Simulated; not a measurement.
# Simulated STM of Co monolayer on Ir(100), started antiferromagnetic, part 2 of 3

Aim: Tersoff-Hamann images and vacuum spectra of Co monolayer on Ir(100), started antiferromagnetic.

Plane-wave DFT, PBE, built-in PAW (the session's first sound run).

So far, work function, upper face (eV): step 2 (relaxing the slab) 4.57.

In doubt: warnings of the run leave room for a lower electronic state, so energies may not be the lowest and differences between runs may mislead.

## (3) Band densities for the images

This step: plane-wave DFT, PBE, built-in PAW; Tersoff-Hamann images.

In the Tersoff-Hamann model the current follows the density of the states between the Fermi level and the bias, at the tip's place. That density is a faint tail, so the mesh is dense, empty bands are added and converged tightly, and narrow windows give the spectrum.

input.yaml

```yaml
crystal:
  lattice:
    - [3.84, 0.0, 0.0]
    - [0.0, 3.84, 0.0]
    - [0.0, 0.0, 24.5574468085]
  atoms:
    - { symbol: Ir, position: [0.0, 0.0, 0.3461271877] }
    - { symbol: Ir, position: [0.5, 0.5, 0.3461271877] }
    - { symbol: Ir, position: [0.0, 0.5, 0.4243112112] }
    - { symbol: Ir, position: [0.5, 0.0, 0.4243112112] }
    - { symbol: Ir, position: [0.0, 0.0, 0.5034613106] }
    - { symbol: Ir, position: [0.5, 0.5, 0.5034613112] }
    - { symbol: Ir, position: [0.0, 0.5, 0.5842442738] }
    - { symbol: Ir, position: [0.5, 0.0, 0.5842442738] }
    - { symbol: Co, position: [0.0, 0.0, 0.6503502399], spin: 3.0 }
    - { symbol: Co, position: [0.5, 0.5, 0.6503502412], spin: -3.0 }
magnetization:
  spin_polarized: true
kpoints:
  mp_grid: { grid: [16, 16, 1] }
hamiltonian:
  xc: pbe
scf:
  occupations: { method: fermi_dirac, width: 0.05 }
  convergence: { dr2_threshold: 1.0e-09 }
  n_extra_bands: 22
efield:
  axis: 3
  dipole_correction: true
  ramp_position: 0.97
  ramp_width: 0.06
output:
  band_densities:
    - { e_range: [-0.05, 0] }
    - { e_range: [-0.4, 0] }
    - { e_range: [-1.2, 0] }
    - { e_range: [0, 0.05] }
    - { e_range: [0, 0.4] }
    - { e_range: [0, 1.2] }
    - { e_range: [-2.0, -1.8] }
    - { e_range: [-1.8, -1.6] }
    - { e_range: [-1.6, -1.4] }
    - { e_range: [-1.4, -1.2] }
    - { e_range: [-1.2, -1.0] }
    - { e_range: [-1.0, -0.8] }
    - { e_range: [-0.8, -0.6] }
    - { e_range: [-0.6, -0.4] }
    - { e_range: [-0.4, -0.2] }
    - { e_range: [-0.2, 0.0] }
    - { e_range: [0.0, 0.2] }
    - { e_range: [0.2, 0.4] }
    - { e_range: [0.4, 0.6] }
    - { e_range: [0.6, 0.8] }
    - { e_range: [0.8, 1.0] }
    - { e_range: [1.0, 1.2] }
    - { e_range: [1.2, 1.4] }
    - { e_range: [1.4, 1.6] }
    - { e_range: [1.6, 1.8] }
    - { e_range: [1.8, 2.0] }
  band_residual_tolerance: 0.0001
  dos: { projected: true, e_range: [-5, 4] }
  write_potential: true
  write_density: true
  volumetric_format: npy
```

On the command line:

```sh
$ dft run input.yaml --threads 4 --pin off --max-ram 6144MiB --backend cpu --events-out ev --progress --plain --runs-dir out
```

Numbers of over 12 decimals in the logs are rounded to 6 here.

Log:

```text
[...]
Crystal: 10 atoms, lattice volume = 362.114 Å³
Basis set: ecut = 420 eV, 7099 PW (Γ)
Bands: 107, of which v1, the nominal top of the filled ones, is band 85 counted from 1 (84 counted from 0)
Symmetry: 8 space group operations
k-points: 45 of 256
[...]
Starting moments: Σ|m| = 6 μB on 2 of 10 sites
[...]
SCF iter   1: F=—  HF=-105729.844797 eV  |F-HF|=—  |Δ(HF+E_count)|=         —  Δρ=2.75e-2 (↑2.75e-2 ↓2.75e-2)  dr2=8.25e0  dr2_m=1.69e0  M=-0.000 μB ∫|m|=4.729 μB  β_m=0.30  ethr=3.10e-3  p=0.000 e·Å  D=8.42e-7 V/Å  ΔV_dip=-0.00 eV  dr2_dipole=6.14e-1  V_vac-E_F(+/−)=6.61/6.61 eV  ⟨swp⟩=7.8  Hψ=42623  notcnv=0  defer=238
[...]
SCF iter  21: F=-105729.402776 eV  HF=-105729.402776 eV  |F-HF|=7.28e-11  |Δ(HF+E_count)|=  2.91e-10  Δρ=2.98e-7 (↑2.98e-7 ↓2.55e-7)  dr2=7.26e-10  dr2_m=1.26e-10  M=-0.000 μB ∫|m|=3.219 μB  ethr=1.00e-12  p=0.074 e·Å  D=3.70e-2 V/Å  ΔV_dip=-0.91 eV  dr2_dipole=2.79e-11  V_vac-E_F(+/−)=4.64/5.55 eV  ⟨swp⟩=16.3  Hψ=42790  notcnv=0
SCF 1 converged in 21 iterations: F = -105729.402776 eV  dr2 = 7.26e-10
[...]
SCF converged after 21 iterations
Magnetization: -0.0001 μB (84.9999 up, 85.0001 down)
Absolute magnetization: 3.2249 μB (∫|ρ↑−ρ↓|, with the PAW one-centre terms)
[...]
Per-site moments (μB) at R_I (Å): [(0.015630, 1.120057), (-0.015627, 1.120057), (1.8377480883828112e-6, 1.120057), (1.8377480884131744e-6, 1.120057), (-0.061175, 1.120057), (0.061173, 1.120057), (-1.5662831979791846e-5, 1.037157), (-1.5662831979682725e-5, 1.037157), (1.363702, 1.037157), (-1.363810, 1.037157)]
Free energy (F): -105729.402776 eV
[...]
Internal energy: -105729.284601 eV  (E = F + TS)
E sigma→0 (E₀):  -105729.343688 eV
Entropy (-TS):   -0.118175 eV (-11.818 meV/atom)
Fermi energy:    6.008997 eV
Dipole field:    D = 0.037016 V/Å  (p = 0.074076 e·Å, saw-weighted, corrected)
Work function:   Φ+ = 4.6390 eV   Φ− = 5.5480 eV
[...]
--- Band table (eV; the first three rows and the last of 90) ---
  k-point 0 ↑: bands = [... 81 lower, 6.1777, 6.3871, 6.3871, 6.5019, 6.5247, 6.7033, 6.7754, 6.9894, ... 18 higher]
  k-point 1 ↑: bands = [... 81 lower, 6.1622, 6.1656, 6.4036, 6.4767, 6.5263, 6.6050, 6.7044, 6.9588, ... 18 higher]
  k-point 2 ↑: bands = [... 81 lower, 6.1044, 6.1458, 6.2999, 6.3571, 6.4607, 6.4731, 6.6171, 6.7528, ... 18 higher]
  k-point 44 ↓: bands = [... 81 lower, 6.1219, 6.1306, 6.1306, 6.1560, 6.1860, 6.2342, 6.2342, 6.6391, ... 18 higher]
--- Band densities, each state counted as filled ---
  window                                       electrons  max residual (eV)  cut levels
  e_range: [-0.05, 0]                0.414062 + 0.414062             4.4e-6           0
  e_range: [-0.4, 0]                 2.890625 + 2.890625             4.4e-6           0
  e_range: [-1.2, 0]                 8.554688 + 8.554688             4.4e-6           0
  e_range: [0, 0.05]                 0.277344 + 0.277344             4.7e-6           0
  e_range: [0, 0.4]                  3.113281 + 3.113281             9.2e-6           0
  e_range: [0, 1.2]                  8.195312 + 8.195312             3.9e-5           0
  e_range: [-2, -1.8]                1.265625 + 1.265625             2.1e-6           0
  e_range: [-1.8, -1.6]              1.769531 + 1.769531             2.1e-6           0
  e_range: [-1.6, -1.4]              1.640625 + 1.640625             2.5e-6           0
  e_range: [-1.4, -1.2]              1.496094 + 1.496094             2.5e-6           0
  e_range: [-1.2, -1]                1.425781 + 1.425781             2.0e-6           0
  e_range: [-1, -0.8]                1.347656 + 1.347656             2.3e-6           0
  e_range: [-0.8, -0.6]              1.292969 + 1.292969             1.5e-6           0
  e_range: [-0.6, -0.4]              1.597656 + 1.597656             2.8e-6           0
  e_range: [-0.4, -0.2]              1.382812 + 1.382812             2.8e-6           0
  e_range: [-0.2, 0]                 1.507812 + 1.507812             4.4e-6           0
  e_range: [0, 0.2]                  1.378906 + 1.378906             7.7e-6           0
  e_range: [0.2, 0.4]                1.734375 + 1.734375             9.2e-6           0
  e_range: [0.4, 0.6]                1.312500 + 1.312500             3.9e-5           0
  e_range: [0.6, 0.8]                1.332031 + 1.332031             3.4e-5           0
  e_range: [0.8, 1]                  1.484375 + 1.484375             3.5e-5           0
  e_range: [1, 1.2]                  0.953125 + 0.953125             2.9e-5           0
  e_range: [1.2, 1.4]                0.507812 + 0.507812             2.1e-5           0
  e_range: [1.4, 1.6]                0.269531 + 0.269531             1.4e-5           0
  e_range: [1.6, 1.8]                0.523438 + 0.523438             3.4e-5           0
  e_range: [1.8, 2]                  0.191406 + 0.191406             1.3e-5           0
```

Elapsed: 2.1 min, on 4 threads of Intel Xeon Platinum 8488C (Sapphire Rapids), shared host; peak memory 3.7 GiB; 8.3 min of CPU time.

This step gave:

```
energy at zero smearing        : -105729.3437 eV
work function, upper face      : 4.639 eV
work function, lower face      : 5.548 eV
dipole along the normal        : 0.07408 e·Å
decay constant at -0.05 V      : 1.131 Å⁻¹
decay constant at -0.4 V       : 1.163 Å⁻¹
decay constant at -1.2 V       : 1.189 Å⁻¹
decay constant at +0.05 V      : 1.250 Å⁻¹
decay constant at +0.4 V       : 1.116 Å⁻¹
decay constant at +1.2 V       : 1.068 Å⁻¹
step between the vacuum levels : -0.9090 eV
```

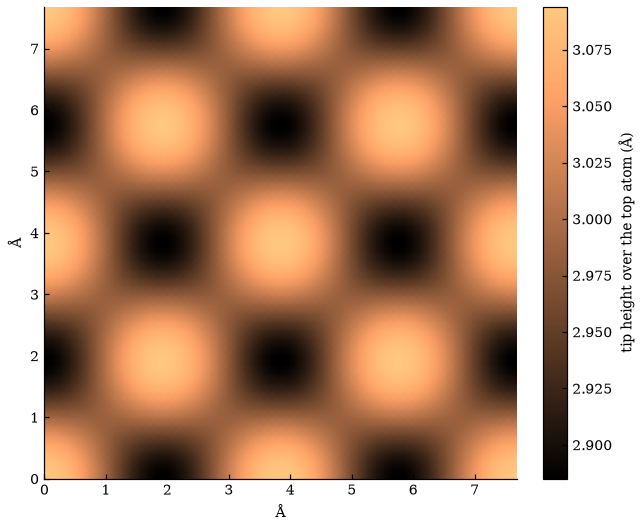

Tip height over the top atom over a1 and a2. Constant current at the density 4.389e-05 e/Å^3, sample bias -0.05 V. The cell is repeated, with its origin at the lower left corner.

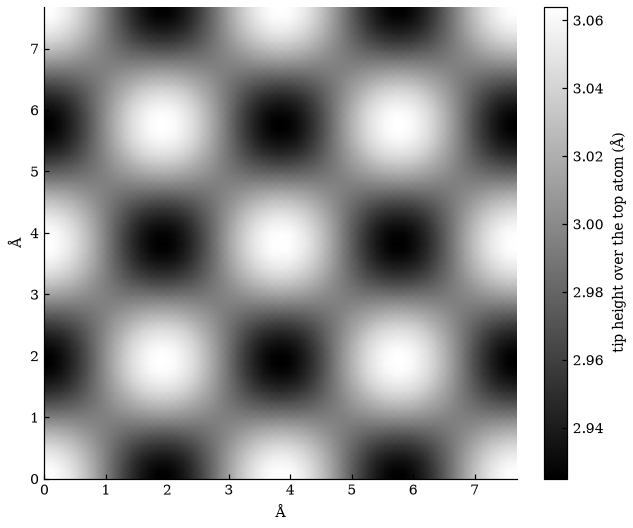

Tip height over the top atom over a1 and a2. Constant current at the density 3.554e-04 e/Å^3, sample bias -0.4 V. The cell is repeated, with its origin at the lower left corner.

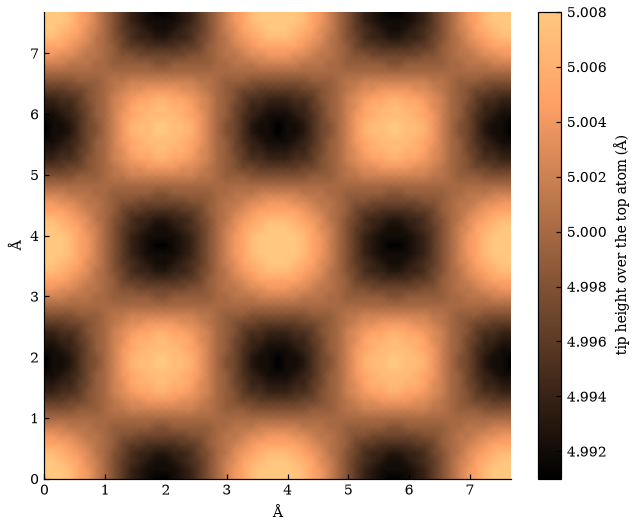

Tip height over the top atom over a1 and a2. Constant current at the density 3.405e-06 e/Å^3, sample bias -0.4 V. The cell is repeated, with its origin at the lower left corner.

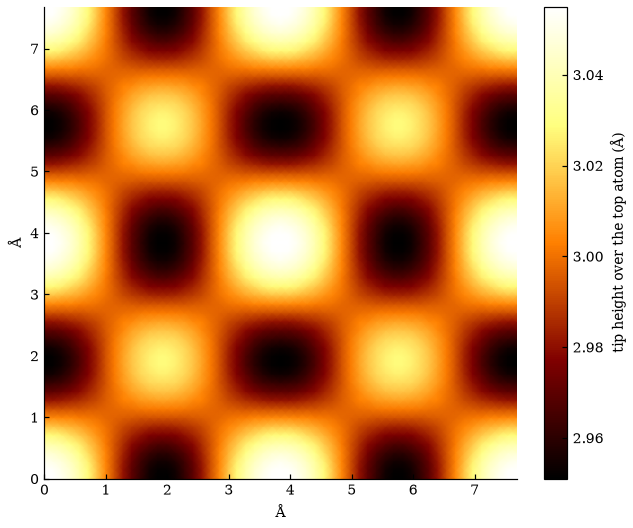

Tip height over the top atom over a1 and a2. Constant current at the density 5.575e-04 e/Å^3, sample bias -1.2 V, tip polarisation 0.4 along the up spin. The cell is repeated, with its origin at the lower left corner.

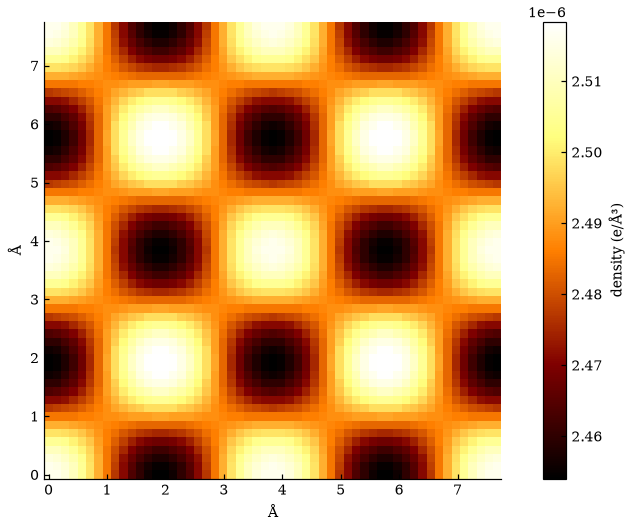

Density over a1 and a2. Constant height 5 Å over the top atom, sample bias +0.4 V, tip polarisation 0.4 along the up spin. The cell is repeated, with its origin at the lower left corner.

Local density of states 4 A over the top atom against energy, zero at the Fermi level; values in e/(Å³ eV):

```csv
energy (eV),mean over the cell,over the first top atom,over the second top atom,over Co (atom 9),over Ir (atom 7)
-1.90,3.2e-6,3.2e-6,3.2e-6,3.2e-6,3.1e-6
-1.70,8.1e-6,7.8e-6,7.8e-6,7.8e-6,8.3e-6
-1.50,2.2e-5,2.2e-5,2.2e-5,2.2e-5,2.2e-5
-1.30,2.3e-5,2.3e-5,2.3e-5,2.3e-5,2.4e-5
-1.10,1.3e-5,1.2e-5,1.2e-5,1.2e-5,1.3e-5
-0.90,2.1e-5,2.1e-5,2.1e-5,2.1e-5,2.0e-5
-0.70,1.7e-5,1.6e-5,1.6e-5,1.6e-5,1.7e-5
-0.50,3.6e-5,3.8e-5,3.7e-5,3.8e-5,3.5e-5
-0.30,6.9e-5,7.2e-5,7.2e-5,7.2e-5,6.5e-5
-0.10,1.1e-4,1.2e-4,1.2e-4,1.2e-4,1.0e-4
-0.03,9.4e-5,1.0e-4,1.0e-4,1.0e-4,8.7e-5
0.03,1.8e-5,2.0e-5,2.0e-5,2.0e-5,1.6e-5
0.10,4.7e-5,5.0e-5,4.9e-5,5.0e-5,4.4e-5
0.30,7.2e-5,7.4e-5,7.4e-5,7.4e-5,7.0e-5
0.50,2.9e-5,2.9e-5,2.9e-5,2.9e-5,2.8e-5
0.70,3.9e-5,3.9e-5,3.9e-5,3.9e-5,3.8e-5
0.90,9.4e-5,9.6e-5,9.6e-5,9.6e-5,9.2e-5
1.10,1.8e-5,1.9e-5,1.9e-5,1.9e-5,1.8e-5
1.30,1.6e-4,1.6e-4,1.6e-4,1.6e-4,1.6e-4
1.50,8.7e-5,8.9e-5,8.8e-5,8.9e-5,8.5e-5
1.70,3.7e-4,3.7e-4,3.7e-4,3.7e-4,3.6e-4
1.90,7.7e-5,7.9e-5,7.9e-5,7.9e-5,7.5e-5
```

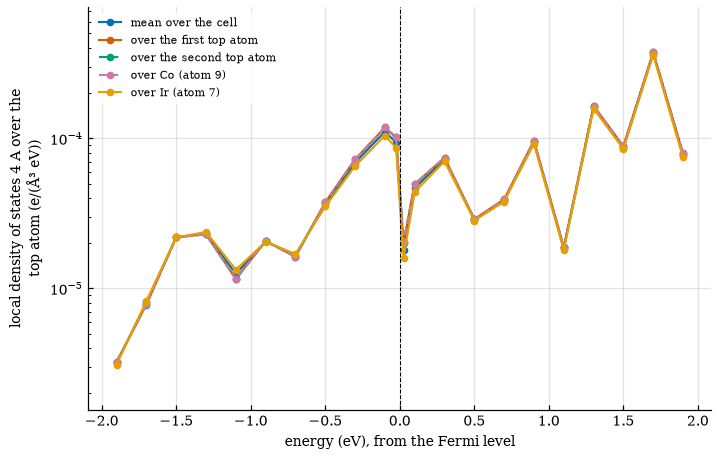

Local density of states 4 A over the top atom, plotted against energy.

Spin polarisation of the vacuum states at 4 A against energy, zero at the Fermi level:

```csv
energy (eV),mean over the cell,over the first top atom,over the second top atom,over Co (atom 9),over Ir (atom 7)
-1.90,-1.2e-5,0.183,-0.183,0.183,7.6e-4
-1.70,-8.3e-5,0.0859,-0.0860,0.0859,4.0e-4
-1.50,-1.5e-4,0.157,-0.156,0.157,5.6e-4
-1.30,2.1e-4,0.190,-0.189,0.190,9.8e-4
-1.10,1.8e-4,0.0900,-0.0894,0.0900,6.5e-4
-0.90,2.1e-4,0.0625,-0.0621,0.0625,6.2e-4
-0.70,5.1e-5,0.118,-0.118,0.118,6.2e-4
-0.50,1.1e-4,0.414,-0.412,0.414,0.00170
-0.30,6.1e-5,0.256,-0.255,0.256,0.00117
-0.10,-7.2e-5,-0.144,0.142,-0.144,-3.3e-4
-0.03,-6.1e-5,-0.250,0.248,-0.250,-7.1e-4
0.03,8.8e-5,0.136,-0.136,0.136,8.8e-4
0.10,2.5e-5,-0.0813,0.0804,-0.0813,-2.4e-5
0.30,-8.8e-6,0.0234,-0.0237,0.0234,2.9e-4
0.50,-4.7e-5,-0.0359,0.0352,-0.0359,4.2e-5
0.70,2.1e-6,0.0486,-0.0487,0.0486,3.8e-4
0.90,1.8e-5,0.0335,-0.0337,0.0335,3.6e-4
1.10,4.9e-5,0.125,-0.125,0.125,6.7e-4
1.30,-7.6e-6,-0.0150,0.0145,-0.0150,1.8e-4
1.50,-1.5e-5,-0.0256,0.0250,-0.0256,1.4e-4
1.70,5.8e-6,0.0240,-0.0243,0.0240,3.2e-4
1.90,-4.0e-5,-0.0799,0.0789,-0.0799,-6.7e-5
```

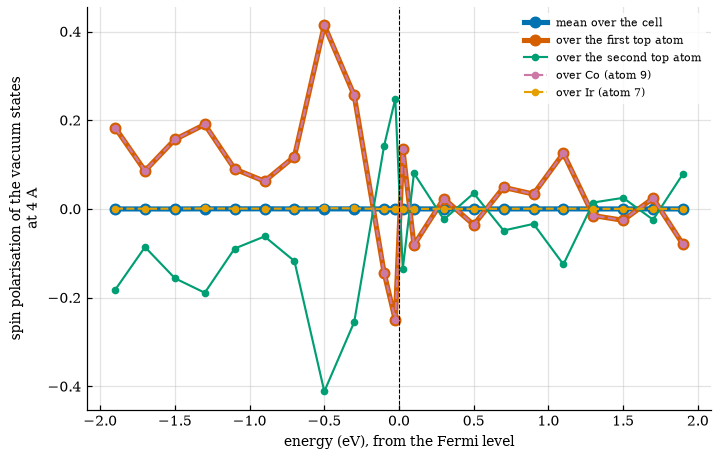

Spin polarisation of the vacuum states at 4 A against energy.

States from -0.05 to 0 eV. Table of planar mean of the window's density by height over the top atom:

```csv
height over the top atom (Å),planar mean of the window's density (e/Å³)
1.50,0.00114
1.75,6.8e-4
2.00,4.0e-4
2.25,2.3e-4
2.50,1.3e-4
2.75,7.6e-5
3.00,4.4e-5
3.25,2.5e-5
3.50,1.4e-5
3.75,8.2e-6
4.00,4.7e-6
4.25,2.7e-6
4.50,1.5e-6
4.75,8.5e-7
5.00,4.8e-7
5.25,2.7e-7
5.50,1.5e-7
5.75,8.4e-8
6.00,4.7e-8
6.25,2.6e-8
6.50,1.5e-8
6.75,8.2e-9
7.00,4.6e-9
```

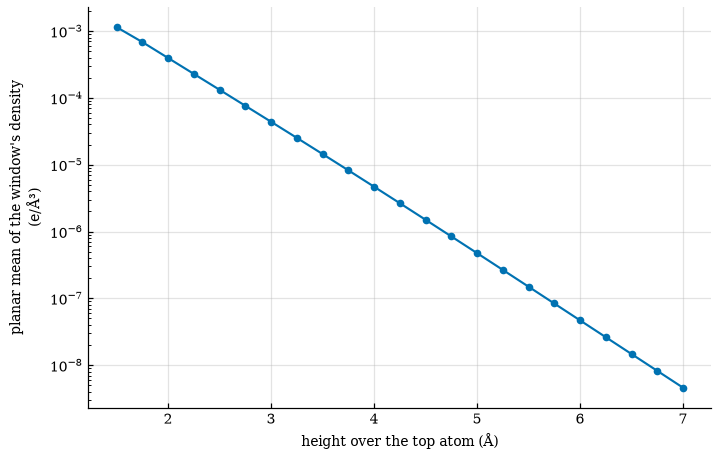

Planar mean of the window's density, plotted against height over the top atom.

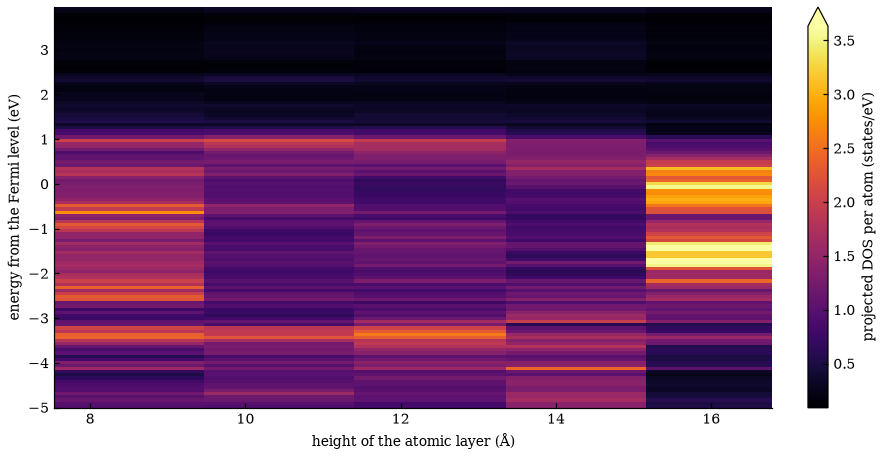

Projected DOS per atom over height of the atomic layer and energy from the Fermi level. Layers: Ir2 Ir2 Ir2 Ir2 Co2 from below.

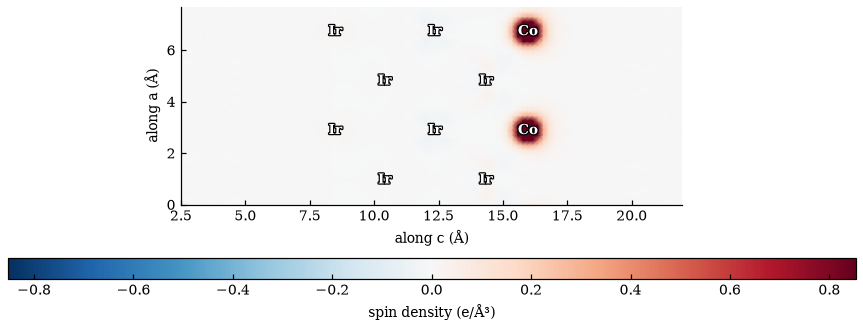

Spin density in the ca plane at fractional y = 0.000, with atoms of Ir and Co within 0.2 Å of it. The map starts off the cell's origin, so that atoms lie inside it. The far vacuum is left out of the map.

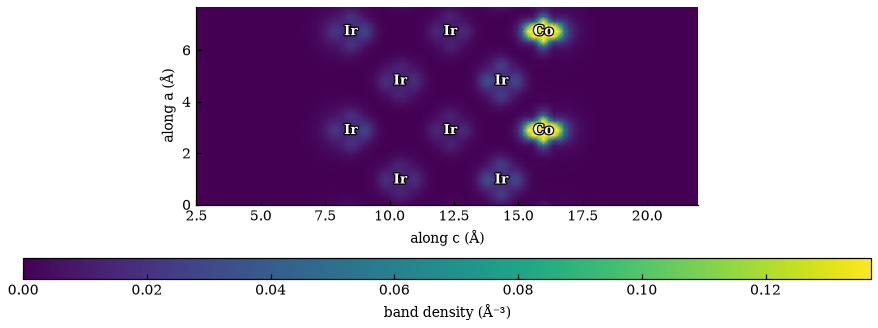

Band density in the ca plane at fractional y = 0.000, with atoms of Ir and Co within 0.2 Å of it. The map starts off the cell's origin, so that atoms lie inside it. The far vacuum is left out of the map.

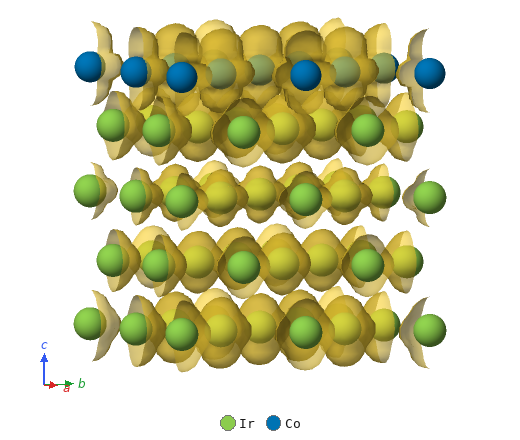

Surface of band density = 0.0074 Å⁻³, which holds about 70 % of the integral of its size. 2×2×1 cells are drawn.

(Part 2 of 3 ends here.)

[Logs are printed without paths, hosts, clocks, repeated set-up lines and the standing remarks that a program may print on its own settings, such as how far it seeks lower states.]

[Hosts, paths, dates, database ids (printed as entryN), source tags and the programs' standing remarks are cut or masked in the printed files.]
